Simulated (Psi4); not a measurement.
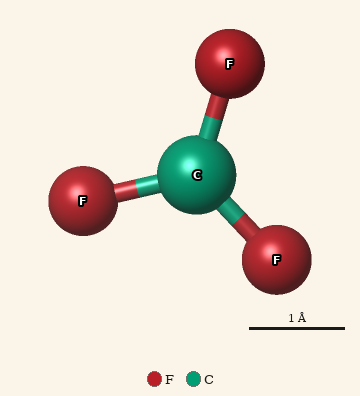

*The input geometry (ball-and-stick view, seen on its broad side).*

## Single-point calculation of CF3 (charge +1)

System: CF3, charge +1, SMILES F[C+](F)F.
Method: TPSSh/def2-TZVPP, RKS (Psi4 1.11).

The run did not end well. The geometry comes from this level: PBE0-D4/def2-TZVP.

## Input file (job.py)
```python
import psi4

psi4.set_memory('1600 MB')
psi4.set_num_threads(1)
psi4.core.set_output_file('run.log', False)

m = psi4.geometry("""
1 1
F      0.698600    -0.114600     1.005400
C      0.000000     0.000000     0.000000
F     -0.609500    -0.973400    -0.439400
F     -0.089000     1.088000    -0.566000
symmetry c1
""")

psi4.set_options({
    'basis': 'def2-TZVPP',
    'scf_type': 'df',
    'diis': False,
    'scf_initial_accelerator': 'none',
    'maxiter': 80,
})

e_tot = psi4.energy("tpssh", molecule=m)
print('E =', round(e_tot, 9))
```

Run on 1 thread of Intel Xeon (Sapphire Rapids), 16 GiB of memory available, shared host.

Run as:
```bash
python job.py
```

## What the program printed
```
=> Loading Basis Set <=

    Name: DEF2-TZVPP
    Role: ORBITAL
    Keyword: BASIS

         ---------------------------------------------------------
                                   SCF
                              RKS Reference
                        1 Threads,   1525 MiB Core
         ---------------------------------------------------------

  ==> Geometry <==

    Molecular point group: c1
    Full point group: C1

    Geometry (in Angstrom), charge = 1, multiplicity = 1:

       Center              X                  Y                   Z               Mass
    ------------   -----------------  -----------------  -----------------  -----------------
         F            0.698572464171    -0.114600000000     1.005400000000    18.998403162730
         C           -0.000027535829    -0.000000000000     0.000000000000    12.000000000000
         F           -0.609527535829    -0.973400000000    -0.439400000000    18.998403162730
         F           -0.089027535829     1.088000000000    -0.566000000000    18.998403162730

  Running in c1 symmetry.

  Rotational constants: A =      0.39125  B =      0.39120  C =      0.19561 [cm^-1]
  Rotational constants: A =  11729.33360  B =  11727.96025  C =   5864.32344 [MHz]
  Nuclear repulsion =  130.092792016670501

  Charge       = 1
  Multiplicity = 1
  Electrons    = 32
  Nalpha       = 16
  Nbeta        = 16

  ==> Algorithm <==

  SCF Algorithm Type is DF.
  DIIS disabled.
  MOM disabled.
  Fractional occupation disabled.
  Guess Type is SAD.
  Energy threshold   = 1.00e-06
  Density threshold  = 1.00e-06
  Integral threshold = 1.00e-12

  ==> Primary Basis <==

  Basis Set: DEF2-TZVPP
    Blend: DEF2-TZVPP
    Number of shells: 44
    Number of basis functions: 124
    Number of Cartesian functions: 144
    Spherical Harmonics?: true
    Max angular momentum: 3

  ==> DFT Potential <==

   => LibXC <=

    Version 7.1.2

   => Composite Functional: TPSSH <=

    TPSSh Hyb-GGA Exchange-Correlation Functional

    Deriv               =              1
    GGA                 =           TRUE
    Meta                =           TRUE

    Exchange Hybrid     =           TRUE
    MP2 Hybrid          =          FALSE

   => Exchange Functionals <=

    0.9000   Tao, Perdew, Staroverov & Scuseria

   => Exact (HF) Exchange <=

    0.1000               HF

   => Correlation Functionals <=

    1.0000   Tao, Perdew, Staroverov & Scuseria

   => LibXC Density Thresholds  <==

    XC_HYB_MGGA_XC_TPSSH:  1.00E-15

   => Molecular Quadrature <=

    Radial Scheme          =       TREUTLER
    Pruning Scheme         =           NONE
    Nuclear Scheme         =       TREUTLER

    Blocking Scheme        =         OCTREE
    BS radius alpha        =              1
    Pruning alpha          =              1
    Radial Points          =             75
    Spherical Points       =            302
    Total Points           =          87990
    Total Blocks           =            718
    Max Points             =            256
    Max Functions          =            121
    Weights Tolerance      =       1.00E-15

   => Loading Basis Set <=

    Name: (DEF2-TZVPP AUX)
    Role: JKFIT
    Keyword: DF_BASIS_SCF

  ==> Integral Setup <==

  DFHelper Memory: AOs need 0.039 GiB; user supplied 0.484 GiB.
  SCF_SUBTYPE=INCORE selected. In-core MEM_DF algorithm will be used.
  Using in-core AOs.

  ==> MemDFJK: Density-Fitted J/K Matrices <==

    J tasked:                   Yes
    K tasked:                   Yes
    wK tasked:                   No
    Memory [MiB]:               495
    Algorithm:                 Core
    Schwarz Cutoff:           1E-12
    Mask sparsity (%):       1.2097
    Fitting Condition:        1E-10

   => Auxiliary Basis Set <=

  Basis Set: (DEF2-TZVPP AUX)
    Blend: DEF2-UNIVERSAL-JKFIT
    Number of shells: 100
    Number of basis functions: 306
    Number of Cartesian functions: 368
    Spherical Harmonics?: true
    Max angular momentum: 4

  Cached 100.0% of DFT collocation blocks in 0.634 [GiB].

  Minimum eigenvalue in the overlap matrix is 1.1937046154E-03.
  Reciprocal condition number of the overlap matrix is 2.1084058125E-04.
    Using symmetric orthogonalization.

  ==> Pre-Iterations <==

  SCF Guess: Superposition of Atomic Densities via on-the-fly atomic UHF (no occupation information).

   -------------------------
    Irrep   Nso     Nmo
   -------------------------
     A        124     124
   -------------------------
    Total     124     124
   -------------------------

  ==> Iterations <==

                           Total Energy        Delta E     RMS |[F,P]|

   @DF-RKS iter SAD:  -337.82846712405876   -3.37828e+02   0.00000e+00
   @DF-RKS iter   1:  -337.33368213105848    4.94785e-01   3.21278e-03
   @DF-RKS iter   2:  -337.25111404783559    8.25681e-02   5.34213e-03
   @DF-RKS iter   3:  -337.06682093837827    1.84293e-01   8.35057e-03
   @DF-RKS iter   4:  -336.39485782338272    6.71963e-01   1.49218e-02
   @DF-RKS iter   5:  -335.58145259014094    8.13405e-01   2.01454e-02
   @DF-RKS iter   6:  -332.23150165117806    3.34995e+00   3.35004e-02
   @DF-RKS iter   7:  -331.65233702125670    5.79165e-01   3.65289e-02
   @DF-RKS iter   8:  -321.98425828851271    9.66808e+00   5.25182e-02
   @DF-RKS iter   9:  -326.40825277842998   -4.42399e+00   5.17859e-02
[... 61 lines of further cycles ...]
   @DF-RKS iter  71:  -322.68837561168937   -1.09701e+01   6.07817e-02
   @DF-RKS iter  72:  -311.71824980566805    1.09701e+01   6.08525e-02
   @DF-RKS iter  73:  -322.68837561168942   -1.09701e+01   6.07817e-02
   @DF-RKS iter  74:  -311.71824980566805    1.09701e+01   6.08525e-02
   @DF-RKS iter  75:  -322.68837561168937   -1.09701e+01   6.07817e-02
   @DF-RKS iter  76:  -311.71824980566817    1.09701e+01   6.08525e-02
   @DF-RKS iter  77:  -322.68837561168959   -1.09701e+01   6.07817e-02
   @DF-RKS iter  78:  -311.71824980566811    1.09701e+01   6.08525e-02
   @DF-RKS iter  79:  -322.68837561168982   -1.09701e+01   6.07817e-02
   @DF-RKS iter  80:  -311.71824980566799    1.09701e+01   6.08525e-02

PsiException: Could not converge SCF iterations in 80 iterations.

  Failed to converge.
```

## What the run reported

```json
{"quantity": "outcome", "value": "not converged"}
{"quantity": "wall time", "value": "54 s"}
{"quantity": "peak memory", "value": "0.86 GiB"}
```

## What went wrong

The run did not converge: “psi4.driver.p4util.exceptions.SCFConvergenceError: Could not converge SCF iterations in 80 iterations.” Its last values are not results.
